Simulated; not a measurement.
# Single-point calculation of SiC (part 1 of 2)

SiC (slab, 8 atoms in the cell), computed with DFT, PBE, plane waves, PAW, no spin polarisation.

Figures and captions count atoms from 1; the log counts them from 0 in places.

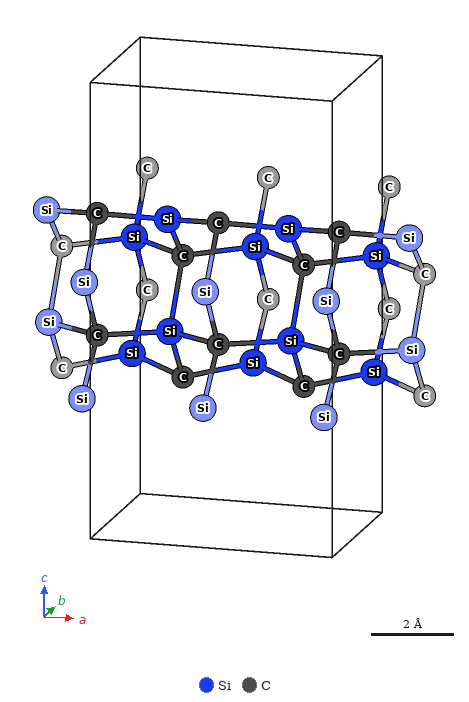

The structure as given in the input (ball-and-stick view of the 2 × 1 repeat of the cell, with the vacuum cut short, seen slightly off an axis; neighbours outside the cell are drawn fainter). Near neighbours in the crystal (not all of them lie inside the picture): Si has 3 C at 1.79 to 1.84 Å; C has 3 Si at 1.79 to 1.85 Å; Si has 4 C at 1.85 to 1.99 Å; C has 4 Si at 1.84 to 1.99 Å.

### Input file
```yaml
crystal:
  lattice:
    - [3.0969261082, 0.0, 0.0]
    - [0.0, 4.3797149038, 0.0]
    - [0.0, 0.0, 20.6454]
  atoms:
    - { symbol: Si, position: [0.0, 0.8363537269, 0.400364156] }
    - { symbol: C, position: [0.5, 0.6415118333, 0.3879090407] }
    - { symbol: Si, position: [0.5, 0.3823671827, 0.4586487939] }
    - { symbol: C, position: [0.0, 0.1397796001, 0.4619575101] }
    - { symbol: Si, position: [0.0, 0.8823719973, 0.5413484291] }
    - { symbol: C, position: [0.5, 0.6397741725, 0.5380431381] }
    - { symbol: Si, position: [0.5, 0.336343889, 0.5996368214] }
    - { symbol: C, position: [0.0, 0.1414975981, 0.6120921098] }
kpoints:
  mp_grid: { grid: [8, 6, 1] }
scf:
  occupations: { method: fermi_dirac, width: 0.02 }
  mixing: { preconditioner: kerker }
hamiltonian:
  xc: pbe
  pseudopotentials: { kind: paw }
output:
  forces: true
  stress: true
  eigenvalues: true
  write_density: true
  write_potential: true
  elf: true
  volumetric_format: npy
efield:
  axis: 3
  amplitude: 0.5
  dipole_correction: true
accuracy: high
```

Run on 3 threads of Intel Xeon (Sapphire Rapids), 64 GiB of memory available, shared host.

Launched with:
```bash
dft run input.yaml --threads 3 --pin off --max-ram 8192MiB --backend cpu --events-out ev --progress --plain --runs-dir out
```

### The program's output
```
Engine: dft, x86_64-unknown-linux-gnu
Pseudopotentials: kind: paw
Pseudopotential: Si, paw, valence charge 4, recommended cutoff 420 eV (normal), Si.paw
Pseudopotential: C, paw, valence charge 4, recommended cutoff 420 eV (normal), C.paw
Functional definition: PBE
  parameter kappa = 0.804
  parameter beta = 0.06672455060314922
  exchange = pbe_x(kappa = kappa, mu = beta*pi^2/3)
  correlation = pbe_c(beta = beta)
Crystal: 8 atoms, lattice volume = 280.027 Å³
Basis set: ecut = 420 eV, 5445 PW (Γ), exchange–correlation on 50×72×320 points (8 copies of the dense FFT grid, shifted against one another)
Bands: 24, of which v1, the nominal top of the filled ones, is band 16 counted from 1 (15 counted from 0)
Symmetry: 2 space group operations
Space group: Pm (ITA 6), of the structure as read, at distance tolerance 6.5e-5 Å
k-points: 20 of 48 (time reversal used)
Non-local potential: Si, projectors of the file, l = 0: 2, l = 1: 2, l = 2: 2
Non-local potential: C, projectors of the file, l = 0: 2, l = 1: 2, l = 2: 1
PAW form: soft (Blöchl's): semilocal exchange-correlation on the pseudo side does not see the compensation charge
PAW one-centre angular grid: Si, 110 points (default); XC on 64 Gauss nodes
PAW one-centre angular grid: C, 110 points (default); XC on 64 Gauss nodes
Initial density: superposition of atomic densities (neutral atoms: chi_scale 0, normalization atom, screened)
Initial wavefunctions: pseudopotential atomic-orbital guess
Functional: x = pbe(κ = 0.804, μ = 0.2195149727645171), c = pbe(β = 0.06672455060314922)
SCF iter   1: F=—  HF=-3553.046453 eV  |F-HF|=—  |Δ(HF+E_count)|=         —  Δρ=8.86e-2  dr2=3.08e1  ethr=3.10e-3  p=0.336 e·Å  D=2.17e-1 V/Å  ΔV_dip=-4.48 eV  dr2_dipole=4.23e-2  V_vac-E_F(+/−)=11.09/6.88 eV  ⟨swp⟩=10.9  Hψ=3811  notcnv=0
efield: sawtooth ramp at fractional position 0.9500 (placed from the atoms, in the widest stretch of the axis that holds none; the zero of the levels goes with the place), width 0.1000; the density the first Hamiltonian is built on has a dipole p = 0.336 e·Å; the dipole correction subtracts the counter field D = 2.17e-1 V/Å, which shifts the + side's vacuum level by -4.48 eV against the − side's; the planar-averaged density in the ramp window peaks in size at 1.5e-3 e/Å³
SCF iter   2: F=—  HF=-3544.779794 eV  |F-HF|=—  |Δ(HF+E_count)|=    8.27e0  Δρ=2.70e-2  dr2=3.34e0  ethr=3.10e-3  p=0.330 e·Å  D=2.13e-1 V/Å  ΔV_dip=-4.41 eV  dr2_dipole=3.30e-2  V_vac-E_F(+/−)=10.19/5.91 eV  ⟨swp⟩=5.0  Hψ=1534  notcnv=0  defer=64  κ⁻¹=1.0e0(r=1)
SCF iter   3: F=—  HF=-3544.165907 eV  |F-HF|=—  |Δ(HF+E_count)|=   6.14e-1  Δρ=1.34e-2  dr2=1.14e0  ethr=3.10e-3  p=0.324 e·Å  D=2.10e-1 V/Å  ΔV_dip=-4.33 eV  dr2_dipole=2.14e-2  V_vac-E_F(+/−)=9.96/5.61 eV  ⟨swp⟩=2.7  Hψ=999  notcnv=0  defer=64  κ⁻¹=1.7e-2(r=2)
SCF iter   4: F=—  HF=-3543.977829 eV  |F-HF|=—  |Δ(HF+E_count)|=   1.88e-1  Δρ=3.32e-3  dr2=3.36e-1  ethr=3.10e-3  p=0.314 e·Å  D=2.03e-1 V/Å  ΔV_dip=-4.18 eV  dr2_dipole=9.82e-3  V_vac-E_F(+/−)=9.80/5.31 eV  ⟨swp⟩=2.8  Hψ=662  notcnv=0  defer=64  κ⁻¹=1.1e-3(r=3)
SCF iter   5: F=—  HF=-3543.944232 eV  |F-HF|=—  |Δ(HF+E_count)|=   3.36e-2  Δρ=3.64e-3  dr2=2.29e-1  ethr=1.05e-3  p=0.305 e·Å  D=1.97e-1 V/Å  ΔV_dip=-4.06 eV  dr2_dipole=4.90e-3  V_vac-E_F(+/−)=9.69/5.09 eV  ⟨swp⟩=1.9  Hψ=540  notcnv=0  defer=65  κ⁻¹=2.8e-4(r=4)
SCF iter   6: F=—  HF=-3543.902100 eV  |F-HF|=—  |Δ(HF+E_count)|=   4.21e-2  Δρ=1.99e-3  dr2=1.14e-1  ethr=7.14e-4  p=0.287 e·Å  D=1.86e-1 V/Å  ΔV_dip=-3.83 eV  dr2_dipole=1.62e-3  V_vac-E_F(+/−)=9.59/4.77 eV  ⟨swp⟩=3.0  Hψ=705  notcnv=0  defer=65  κ⁻¹=7.5e-5(r=5)
SCF iter   7: F=—  HF=-3543.890107 eV  |F-HF|=—  |Δ(HF+E_count)|=   1.20e-2  Δρ=1.54e-3  dr2=8.66e-2  ethr=3.56e-4  p=0.276 e·Å  D=1.79e-1 V/Å  ΔV_dip=-3.69 eV  dr2_dipole=2.75e-4  V_vac-E_F(+/−)=9.51/4.53 eV  ⟨swp⟩=3.2  Hψ=707  notcnv=0  defer=65  κ⁻¹=6.4e-5(r=6)
SCF iter   8: F=—  HF=-3543.875856 eV  |F-HF|=—  |Δ(HF+E_count)|=   1.43e-2  Δρ=1.30e-3  dr2=5.76e-2  ethr=2.71e-4  p=0.262 e·Å  D=1.69e-1 V/Å  ΔV_dip=-3.50 eV  dr2_dipole=6.55e-5  V_vac-E_F(+/−)=9.46/4.28 eV  ⟨swp⟩=3.5  Hψ=727  notcnv=0  defer=60  κ⁻¹=1.1e-5(r=7)
SCF iter   9: F=—  HF=-3543.860282 eV  |F-HF|=—  |Δ(HF+E_count)|=   1.56e-2  Δρ=1.18e-3  dr2=4.37e-2  ethr=1.80e-4  p=0.239 e·Å  D=1.55e-1 V/Å  ΔV_dip=-3.19 eV  dr2_dipole=1.70e-4  V_vac-E_F(+/−)=9.35/3.86 eV  ⟨swp⟩=3.4  Hψ=674  notcnv=0  defer=61  κ⁻¹=2.3e-6(r=8)
SCF iter  10: F=—  HF=-3543.871111 eV  |F-HF|=—  |Δ(HF+E_count)|=   1.08e-2  Δρ=1.44e-3  dr2=3.89e-2  ethr=1.37e-4  p=0.232 e·Å  D=1.50e-1 V/Å  ΔV_dip=-3.09 eV  dr2_dipole=5.81e-4  V_vac-E_F(+/−)=9.28/3.68 eV  ⟨swp⟩=4.2  Hψ=839  notcnv=0  defer=59  κ⁻¹=3.1e-5(r=8)
SCF iter  11: F=—  HF=-3543.870338 eV  |F-HF|=—  |Δ(HF+E_count)|=   7.74e-4  Δρ=6.92e-4  dr2=2.40e-2  ethr=1.22e-4  p=0.214 e·Å  D=1.39e-1 V/Å  ΔV_dip=-2.86 eV  dr2_dipole=1.15e-3  V_vac-E_F(+/−)=9.21/3.36 eV  ⟨swp⟩=3.5  Hψ=738  notcnv=0  defer=59  κ⁻¹=6.8e-5(r=8)
SCF iter  12: F=—  HF=-3543.870861 eV  |F-HF|=—  |Δ(HF+E_count)|=   5.23e-4  Δρ=6.59e-4  dr2=1.88e-2  ethr=7.50e-5  p=0.203 e·Å  D=1.31e-1 V/Å  ΔV_dip=-2.71 eV  dr2_dipole=2.08e-3  V_vac-E_F(+/−)=9.12/3.13 eV  ⟨swp⟩=3.4  Hψ=581  notcnv=0  defer=59  κ⁻¹=4.9e-4(r=8)
SCF iter  13: F=—  HF=-3543.870954 eV  |F-HF|=—  |Δ(HF+E_count)|=   9.26e-5  Δρ=5.29e-4  dr2=1.10e-2  ethr=5.87e-5  p=0.190 e·Å  D=1.23e-1 V/Å  ΔV_dip=-2.54 eV  dr2_dipole=2.68e-3  V_vac-E_F(+/−)=8.96/2.81 eV  ⟨swp⟩=3.8  Hψ=666  notcnv=0  defer=59  κ⁻¹=3.0e-4(r=8)
SCF iter  14: F=—  HF=-3543.869951 eV  |F-HF|=—  |Δ(HF+E_count)|=   1.00e-3  Δρ=5.21e-4  dr2=6.45e-3  ethr=3.45e-5  p=0.184 e·Å  D=1.19e-1 V/Å  ΔV_dip=-2.46 eV  dr2_dipole=2.34e-3  V_vac-E_F(+/−)=8.79/2.59 eV  ⟨swp⟩=3.7  Hψ=632  notcnv=0  defer=59  κ⁻¹=1.1e-2(r=8)
SCF iter  15: F=—  HF=-3543.870056 eV  |F-HF|=—  |Δ(HF+E_count)|=   1.05e-4  Δρ=4.25e-4  dr2=3.02e-3  ethr=2.01e-5  p=0.191 e·Å  D=1.23e-1 V/Å  ΔV_dip=-2.55 eV  dr2_dipole=7.27e-4  V_vac-E_F(+/−)=8.51/2.44 eV  ⟨swp⟩=4.3  Hψ=775  notcnv=0  defer=59  κ⁻¹=7.2e-4(r=8)
SCF iter  16: F=—  HF=-3543.872565 eV  |F-HF|=—  |Δ(HF+E_count)|=   2.51e-3  Δρ=2.64e-4  dr2=2.12e-3  ethr=9.45e-6  p=0.199 e·Å  D=1.29e-1 V/Å  ΔV_dip=-2.66 eV  dr2_dipole=3.48e-4  V_vac-E_F(+/−)=8.38/2.42 eV  ⟨swp⟩=3.0  Hψ=681  notcnv=0  defer=59  κ⁻¹=7.7e-4(r=8)
SCF iter  17: F=—  HF=-3543.873625 eV  |F-HF|=—  |Δ(HF+E_count)|=   1.06e-3  Δρ=2.45e-4  dr2=1.74e-3  ethr=6.61e-6  p=0.208 e·Å  D=1.34e-1 V/Å  ΔV_dip=-2.77 eV  dr2_dipole=1.25e-4  V_vac-E_F(+/−)=8.30/2.46 eV  ⟨swp⟩=3.1  Hψ=632  notcnv=0  defer=59  κ⁻¹=2.2e-3(r=8)
SCF iter  18: F=—  HF=-3543.873656 eV  |F-HF|=—  |Δ(HF+E_count)|=   3.11e-5  Δρ=2.07e-4  dr2=1.34e-3  ethr=5.44e-6  p=0.219 e·Å  D=1.42e-1 V/Å  ΔV_dip=-2.93 eV  dr2_dipole=8.29e-6  V_vac-E_F(+/−)=8.23/2.54 eV  ⟨swp⟩=3.0  Hψ=606  notcnv=0  defer=59  κ⁻¹=9.9e-4(r=8)
SCF iter  19: F=—  HF=-3543.873335 eV  |F-HF|=—  |Δ(HF+E_count)|=   3.20e-4  Δρ=1.92e-4  dr2=8.20e-4  ethr=4.18e-6  p=0.228 e·Å  D=1.47e-1 V/Å  ΔV_dip=-3.04 eV  dr2_dipole=1.88e-7  V_vac-E_F(+/−)=8.13/2.55 eV  ⟨swp⟩=3.1  Hψ=563  notcnv=0  defer=59  κ⁻¹=7.8e-4(r=8)
SCF iter  20: F=—  HF=-3543.873010 eV  |F-HF|=—  |Δ(HF+E_count)|=   3.26e-4  Δρ=1.26e-4  dr2=3.93e-4  ethr=2.56e-6  p=0.238 e·Å  D=1.53e-1 V/Å  ΔV_dip=-3.17 eV  dr2_dipole=1.51e-5  V_vac-E_F(+/−)=8.02/2.56 eV  ⟨swp⟩=3.5  Hψ=701  notcnv=0  defer=59  κ⁻¹=1.1e-3(r=8)
SCF iter  21: F=—  HF=-3543.873129 eV  |F-HF|=—  |Δ(HF+E_count)|=   1.19e-4  Δρ=9.60e-5  dr2=3.41e-4  ethr=1.23e-6  p=0.239 e·Å  D=1.54e-1 V/Å  ΔV_dip=-3.19 eV  dr2_dipole=1.84e-5  V_vac-E_F(+/−)=8.00/2.56 eV  ⟨swp⟩=2.3  Hψ=474  notcnv=0  defer=59  κ⁻¹=9.2e-4(r=8)
SCF iter  22: F=—  HF=-3543.873601 eV  |F-HF|=—  |Δ(HF+E_count)|=   4.72e-4  Δρ=9.54e-5  dr2=2.32e-4  ethr=1.07e-6  p=0.242 e·Å  D=1.56e-1 V/Å  ΔV_dip=-3.23 eV  dr2_dipole=2.60e-5  V_vac-E_F(+/−)=7.96/2.56 eV  ⟨swp⟩=3.2  Hψ=625  notcnv=0  defer=59  κ⁻¹=1.7e-4(r=8)
SCF iter  23: F=—  HF=-3543.873734 eV  |F-HF|=—  |Δ(HF+E_count)|=   1.33e-4  Δρ=7.94e-5  dr2=1.83e-4  ethr=7.24e-7  p=0.243 e·Å  D=1.57e-1 V/Å  ΔV_dip=-3.24 eV  dr2_dipole=2.86e-5  V_vac-E_F(+/−)=7.95/2.57 eV  ⟨swp⟩=2.7  Hψ=563  notcnv=0  defer=59  κ⁻¹=4.3e-4(r=8)
SCF iter  24: F=—  HF=-3543.874074 eV  |F-HF|=—  |Δ(HF+E_count)|=   3.40e-4  Δρ=6.09e-5  dr2=1.06e-4  ethr=5.71e-7  p=0.245 e·Å  D=1.58e-1 V/Å  ΔV_dip=-3.27 eV  dr2_dipole=3.92e-5  V_vac-E_F(+/−)=7.93/2.57 eV  ⟨swp⟩=3.1  Hψ=616  notcnv=0  defer=59  κ⁻¹=1.6e-3(r=8)
SCF iter  25: F=—  HF=-3543.874310 eV  |F-HF|=—  |Δ(HF+E_count)|=   2.36e-4  Δρ=7.08e-5  dr2=6.62e-5  ethr=3.32e-7  p=0.245 e·Å  D=1.59e-1 V/Å  ΔV_dip=-3.27 eV  dr2_dipole=3.75e-5  V_vac-E_F(+/−)=7.93/2.58 eV  ⟨swp⟩=2.5  Hψ=568  notcnv=0  defer=59  κ⁻¹=9.7e-4(r=8)
SCF iter  26: F=—  HF=-3543.874543 eV  |F-HF|=—  |Δ(HF+E_count)|=   2.32e-4  Δρ=5.39e-5  dr2=2.46e-5  ethr=2.07e-7  p=0.244 e·Å  D=1.58e-1 V/Å  ΔV_dip=-3.26 eV  dr2_dipole=8.65e-6  V_vac-E_F(+/−)=7.96/2.59 eV  ⟨swp⟩=2.8  Hψ=588  notcnv=0  defer=59  κ⁻¹=4.0e-4(r=8)
SCF iter  27: F=—  HF=-3543.874639 eV  |F-HF|=—  |Δ(HF+E_count)|=   9.64e-5  Δρ=3.00e-5  dr2=1.24e-5  ethr=7.69e-8  p=0.242 e·Å  D=1.57e-1 V/Å  ΔV_dip=-3.23 eV  dr2_dipole=8.39e-7  V_vac-E_F(+/−)=7.97/2.58 eV  ⟨swp⟩=2.3  Hψ=565  notcnv=0  defer=59  κ⁻¹=3.0e-3(r=8)
SCF iter  28: F=—  HF=-3543.874711 eV  |F-HF|=—  |Δ(HF+E_count)|=   7.15e-5  Δρ=1.87e-5  dr2=5.97e-6  ethr=3.88e-8  p=0.242 e·Å  D=1.57e-1 V/Å  ΔV_dip=-3.23 eV  dr2_dipole=1.49e-8  V_vac-E_F(+/−)=7.97/2.58 eV  ⟨swp⟩=2.8  Hψ=636  notcnv=0  defer=59  κ⁻¹=7.6e-3(r=8)
SCF iter  29: F=—  HF=-3543.874752 eV  |F-HF|=—  |Δ(HF+E_count)|=   4.16e-5  Δρ=1.62e-5  dr2=3.96e-6  ethr=1.87e-8  p=0.243 e·Å  D=1.57e-1 V/Å  ΔV_dip=-3.24 eV  dr2_dipole=8.92e-8  V_vac-E_F(+/−)=7.96/2.58 eV  ⟨swp⟩=2.9  Hψ=606  notcnv=0  defer=59  κ⁻¹=1.3e-3(r=8)
SCF iter  30: F=—  HF=-3543.874776 eV  |F-HF|=—  |Δ(HF+E_count)|=   2.36e-5  Δρ=9.28e-6  dr2=2.32e-6  ethr=1.24e-8  p=0.243 e·Å  D=1.57e-1 V/Å  ΔV_dip=-3.24 eV  dr2_dipole=3.10e-7  V_vac-E_F(+/−)=7.96/2.58 eV  ⟨swp⟩=2.9  Hψ=562  notcnv=0  defer=59  κ⁻¹=8.5e-4(r=8)
SCF iter  31: F=—  HF=-3543.874789 eV  |F-HF|=—  |Δ(HF+E_count)|=   1.32e-5  Δρ=8.14e-6  dr2=1.66e-6  ethr=7.24e-9  p=0.243 e·Å  D=1.57e-1 V/Å  ΔV_dip=-3.24 eV  dr2_dipole=2.93e-7  V_vac-E_F(+/−)=7.96/2.58 eV  ⟨swp⟩=2.4  Hψ=540  notcnv=0  defer=59  κ⁻¹=6.1e-4(r=8)
SCF iter  32: F=—  HF=-3543.874808 eV  |F-HF|=—  |Δ(HF+E_count)|=   1.89e-5  Δρ=8.65e-6  dr2=6.03e-7  ethr=5.17e-9  p=0.242 e·Å  D=1.57e-1 V/Å  ΔV_dip=-3.23 eV  dr2_dipole=7.90e-8  V_vac-E_F(+/−)=7.96/2.57 eV  ⟨swp⟩=2.9  Hψ=665  notcnv=0  defer=59  κ⁻¹=7.2e-5(r=8)
SCF iter  33: F=—  HF=-3543.874814 eV  |F-HF|=—  |Δ(HF+E_count)|=   6.56e-6  Δρ=4.24e-6  dr2=1.19e-7  ethr=1.88e-9  p=0.242 e·Å  D=1.56e-1 V/Å  ΔV_dip=-3.23 eV  dr2_dipole=5.57e-9  V_vac-E_F(+/−)=7.96/2.57 eV  ⟨swp⟩=2.9  Hψ=719  notcnv=0  defer=59  κ⁻¹=2.1e-4(r=8)
iter 34 met the thresholds in force, and the SCF goes on: an eigenvalue changes by 17.64 meV, over its tolerance of 10.00 meV (output.eigenvalues, Limitations)
SCF iter  34: F=-3543.874821 eV  HF=-3543.874819 eV  |F-HF|=1.95e-6  |Δ(HF+E_count)|=   4.86e-6  Δρ=2.62e-6  dr2=2.46e-8  ethr=3.13e-10  p=0.242 e·Å  D=1.56e-1 V/Å  ΔV_dip=-3.23 eV  dr2_dipole=4.66e-10  V_vac-E_F(+/−)=7.96/2.57 eV  ⟨swp⟩=27.0  Hψ=5869  notcnv=0  κ⁻¹=6.2e-4(r=8)
iter 35 met the thresholds in force, and the SCF goes on: an eigenvalue changes by 17.88 meV, over its tolerance of 10.00 meV (output.eigenvalues, Limitations)
SCF iter  35: F=-3543.874821 eV  HF=-3543.874821 eV  |F-HF|=7.38e-7  |Δ(HF+E_count)|=   1.22e-6  Δρ=7.36e-7  dr2=7.93e-9  ethr=7.67e-11  p=0.242 e·Å  D=1.56e-1 V/Å  ΔV_dip=-3.23 eV  dr2_dipole=4.78e-10  V_vac-E_F(+/−)=7.96/2.57 eV  ⟨swp⟩=15.2  Hψ=4394  notcnv=0
Mixer restart at iter 35: flushing history
iter 36 met the thresholds in force, and the SCF goes on for the forces or the stress (scf.convergence.dr2_threshold)
SCF iter  36: F=-3543.874821 eV  HF=-3543.874821 eV  |F-HF|=7.35e-8  |Δ(HF+E_count)|=   7.54e-7  Δρ=1.19e-6  dr2=5.51e-8  ethr=2.48e-11  p=0.242 e·Å  D=1.56e-1 V/Å  ΔV_dip=-3.23 eV  dr2_dipole=2.05e-8  V_vac-E_F(+/−)=7.96/2.57 eV  ⟨swp⟩=15.8  Hψ=4413  notcnv=0  κ⁻¹=1.0e0(r=1)
SCF iter  37: F=-3543.874821 eV  HF=-3543.874821 eV  |F-HF|=4.05e-8  |Δ(HF+E_count)|=   3.10e-9  Δρ=1.03e-6  dr2=3.02e-8  ethr=2.48e-11  p=0.242 e·Å  D=1.56e-1 V/Å  ΔV_dip=-3.23 eV  dr2_dipole=1.15e-8  V_vac-E_F(+/−)=7.96/2.57 eV  ⟨swp⟩=3.2  Hψ=821  notcnv=0  κ⁻¹=1.7e-2(r=2)
SCF iter  38: F=-3543.874821 eV  HF=-3543.874821 eV  |F-HF|=1.41e-9  |Δ(HF+E_count)|=   3.29e-9  Δρ=4.75e-7  dr2=1.59e-9  ethr=2.48e-11  p=0.242 e·Å  D=1.56e-1 V/Å  ΔV_dip=-3.23 eV  dr2_dipole=3.48e-14  V_vac-E_F(+/−)=7.96/2.57 eV  ⟨swp⟩=2.4  Hψ=634  notcnv=0  κ⁻¹=5.6e-3(r=3)
SCF iter  39: F=-3543.874821 eV  HF=-3543.874821 eV  |F-HF|=1.52e-10  |Δ(HF+E_count)|=  3.28e-10  Δρ=1.15e-7  dr2=1.58e-10  ethr=4.95e-12  p=0.242 e·Å  D=1.56e-1 V/Å  ΔV_dip=-3.23 eV  dr2_dipole=1.88e-13  V_vac-E_F(+/−)=7.96/2.57 eV  ⟨swp⟩=2.5  Hψ=724  notcnv=0  κ⁻¹=3.9e-4(r=4)
SCF iter  40: F=-3543.874821 eV  HF=-3543.874821 eV  |F-HF|=2.27e-11  |Δ(HF+E_count)|=  2.91e-11  Δρ=7.19e-8  dr2=3.29e-11  ethr=1.00e-12  p=0.242 e·Å  D=1.56e-1 V/Å  ΔV_dip=-3.23 eV  dr2_dipole=2.06e-13  V_vac-E_F(+/−)=7.96/2.57 eV  ⟨swp⟩=8.6  Hψ=2785  notcnv=0
SCF 1 converged in 40 iterations: F = -3543.874821 eV  dr2 = 3.29e-11
  greatest PAW one-centre occupation: 0.660 electrons in one spin orbital (limit 2), on the C atom at site 7 (counted from 0), in its partial waves of l = 0
```

The run behind this (8 atoms in its input) took 16 s of wall time on 3 threads of Intel Xeon Platinum 8488C (Sapphire Rapids). The machine was shared, and the program was a development build.
